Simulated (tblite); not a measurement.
# Geometry relaxation of PH₃

PH₃ (phosphine (ph3)), SMILES P, computed with GFN2-xTB geometry optimisation, gas phase (tblite 0.8.0).

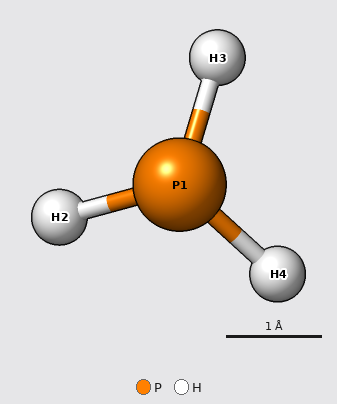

Fig. 1: The input geometry (ball-and-stick view, seen on its broad side; atoms are numbered from 1 in the order of the input). Bond lengths as drawn: H–P 1.45 to 1.47 Å.

## Input
```
{"job": {"kind": "relax", "xc": "GFN2-xTB", "basis": "xTB"}, "charge": 0, "multiplicity": 1}
P     -0.003600    -0.004400     0.353900
H     -0.540200     1.271300    -0.145000
H      1.364100    -0.151900    -0.111800
H     -0.799800    -1.105500    -0.142800
```

The first line tells a small driver script what to run in tblite; the rest is the geometry in Å.

Run on 1 CPU thread, shared host.

Launch command:
```bash
OMP_NUM_THREADS=1 python <driver script> task.json out
```

## What the program printed
```
step      E/eV     max force
  0    -108.80375    2.058
  1    -108.97676    1.760
  2    -109.58120    1.141
  3    -109.61278    0.670
  4    -109.63042    0.140
  5    -109.63114    0.019
  6    -109.63115    0.013
  7    -109.63116    0.011
  8    -109.63118    0.013
  9    -109.63119    0.010
```

## Trajectory as extended XYZ (Å, eV, eV/Å), 10 frames, from step=0 to step=9
```
4
Properties=species:S:1:pos:R:3:forces:R:3 step=0 energy=-108.80375
P    -0.0036   -0.0044    0.3539   -0.0240   0.2760   2.0390
H    -0.5402    1.2713   -0.1450    0.6560  -1.5760  -0.6010
H     1.3641   -0.1519   -0.1118   -1.4740   0.1460  -0.7060
H    -0.7998   -1.1055   -0.1428    0.8430   1.1550  -0.7330
4
Properties=species:S:1:pos:R:3:forces:R:3 step=1 energy=-108.97676
P    -0.0040   -0.0004    0.3831   -0.0230   0.1510   1.7530
H    -0.5309    1.2488   -0.1536    0.5900  -1.4110  -0.5360
H     1.3431   -0.1498   -0.1219   -1.3660   0.1480  -0.6060
H    -0.7878   -1.0890   -0.1533    0.7990   1.1120  -0.6110
4
Properties=species:S:1:pos:R:3:forces:R:3 step=2 energy=-109.58120
P    -0.0066    0.0170    0.5823    0.0540  -0.4360  -1.0530
H    -0.4639    1.0886   -0.2144    0.1390  -0.3280   0.1800
H     1.1882   -0.1330   -0.1908   -0.6010   0.1150   0.3770
H    -0.6972   -0.9630   -0.2227    0.4080   0.6490   0.4960
4
Properties=species:S:1:pos:R:3:forces:R:3 step=3 energy=-109.61278
P    -0.0059    0.0115    0.5722    0.0230  -0.2680  -0.6140
H    -0.4604    1.0802   -0.2133    0.0920  -0.2270   0.1000
H     1.1762   -0.1310   -0.1872   -0.3800   0.0710   0.2170
H    -0.6895   -0.9511   -0.2175    0.2650   0.4240   0.2980
4
Properties=species:S:1:pos:R:3:forces:R:3 step=4 energy=-109.63042
P    -0.0052    0.0026    0.5638   -0.0060   0.0770   0.1170
H    -0.4514    1.0586   -0.2141   -0.0190   0.0170  -0.0080
H     1.1491   -0.1270   -0.1841    0.0980  -0.0110  -0.0430
H    -0.6720   -0.9247   -0.2113   -0.0740  -0.0830  -0.0670
4
Properties=species:S:1:pos:R:3:forces:R:3 step=5 energy=-109.63114
P    -0.0053    0.0044    0.5650    0.0020  -0.0020  -0.0160
H    -0.4530    1.0621   -0.2138   -0.0010  -0.0190   0.0040
H     1.1541   -0.1276   -0.1845    0.0040   0.0050   0.0060
H    -0.6753   -0.9293   -0.2124   -0.0050   0.0170   0.0060
4
Properties=species:S:1:pos:R:3:forces:R:3 step=6 energy=-109.63115
P    -0.0053    0.0043    0.5647    0.0030   0.0000  -0.0020
H    -0.4529    1.0616   -0.2137   -0.0040  -0.0120   0.0000
H     1.1539   -0.1275   -0.1844    0.0100   0.0030   0.0020
H    -0.6752   -0.9289   -0.2123   -0.0090   0.0090  -0.0010
4
Properties=species:S:1:pos:R:3:forces:R:3 step=7 energy=-109.63116
P    -0.0052    0.0043    0.5646    0.0050  -0.0010   0.0060
H    -0.4530    1.0611   -0.2137   -0.0050  -0.0060  -0.0030
H     1.1541   -0.1274   -0.1843    0.0100   0.0030   0.0010
H    -0.6754   -0.9284   -0.2122   -0.0100   0.0040  -0.0030
4
Properties=species:S:1:pos:R:3:forces:R:3 step=8 energy=-109.63118
P    -0.0049    0.0042    0.5645    0.0060  -0.0040   0.0110
H    -0.4532    1.0603   -0.2138   -0.0050   0.0030  -0.0060
H     1.1546   -0.1272   -0.1842    0.0070   0.0010  -0.0010
H    -0.6760   -0.9278   -0.2123   -0.0080   0.0000  -0.0040
4
Properties=species:S:1:pos:R:3:forces:R:3 step=9 energy=-109.63119
P    -0.0047    0.0041    0.5646    0.0040  -0.0040   0.0080
H    -0.4535    1.0598   -0.2139   -0.0030   0.0050  -0.0050
H     1.1552   -0.1270   -0.1841    0.0030   0.0000  -0.0010
H    -0.6765   -0.9274   -0.2123   -0.0030  -0.0010  -0.0020
```

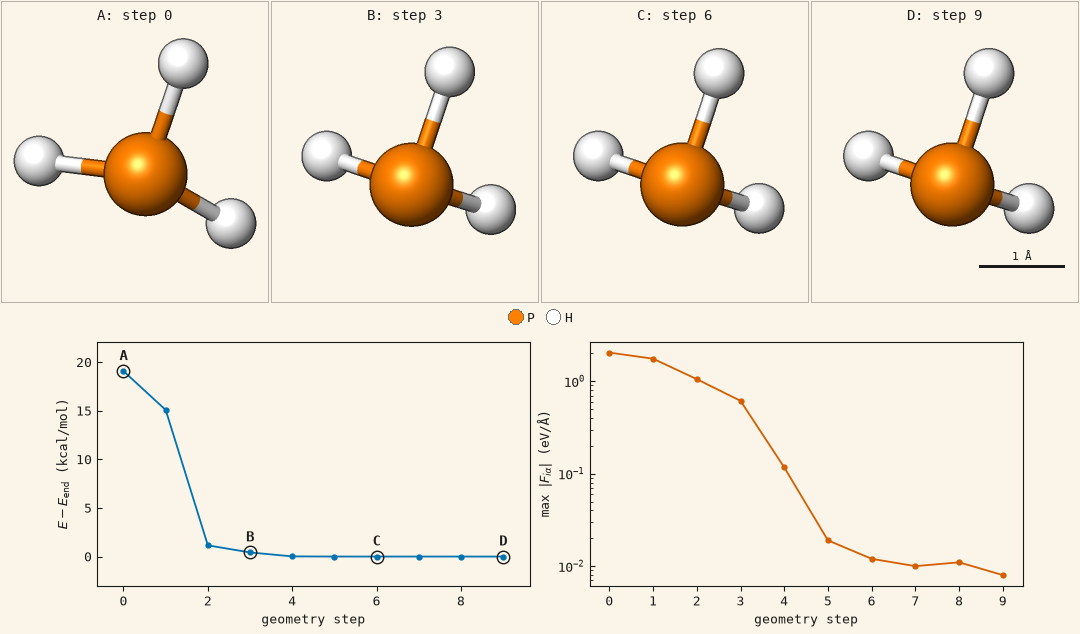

Fig. 2: Frames of the relaxation (ball-and-stick view, seen at a tilt) above the curves, on which the letters mark them (steps are counted from 0).

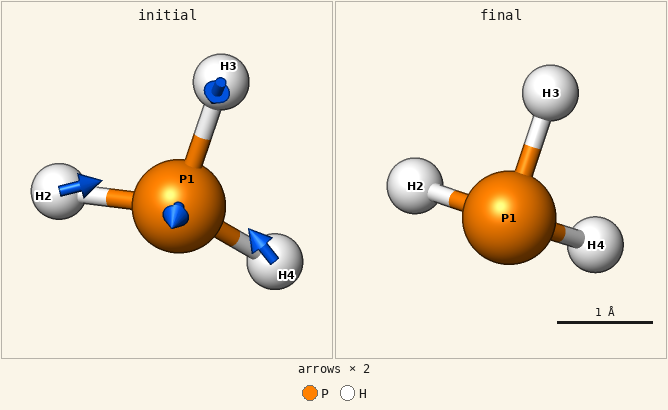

Fig. 3: Before (left) and after (right) the relaxation, at one scale (ball-and-stick view, seen at a tilt). The blue arrows give the displacements, magnified 2 times. Over 9 geometry steps the energy falls by 19.1 kcal/mol. Largest force component: 2 eV/Å at the start, 0.008 eV/Å at the end. The atom that moves furthest after the best rigid fit is H2 (0.24 Å). By element the largest moves are H 0.24 Å, P 0.21 Å. Among the contacts that change: P1–H2 1.471 → 1.386 Å, P1–H3 1.452 → 1.387 Å. Among the angles that change: H2–P1–H4 110.0° → 92.3°, H2–P1–H3 108.8° → 92.3°. (Atoms are counted from 1 in the order of the input.)

## Summary

| quantity | value |
| --- | --- |
| outcome | converged |
| total energy | −109.6312 eV |
| peak memory | 0.19 GiB |

Time and hardware: the GFN2-xTB geometry optimisation behind this (4 atoms in its input) took 0.03 s (wall time) on one thread of Intel Xeon Platinum 8259CL. The machine was shared, so the time is rough.
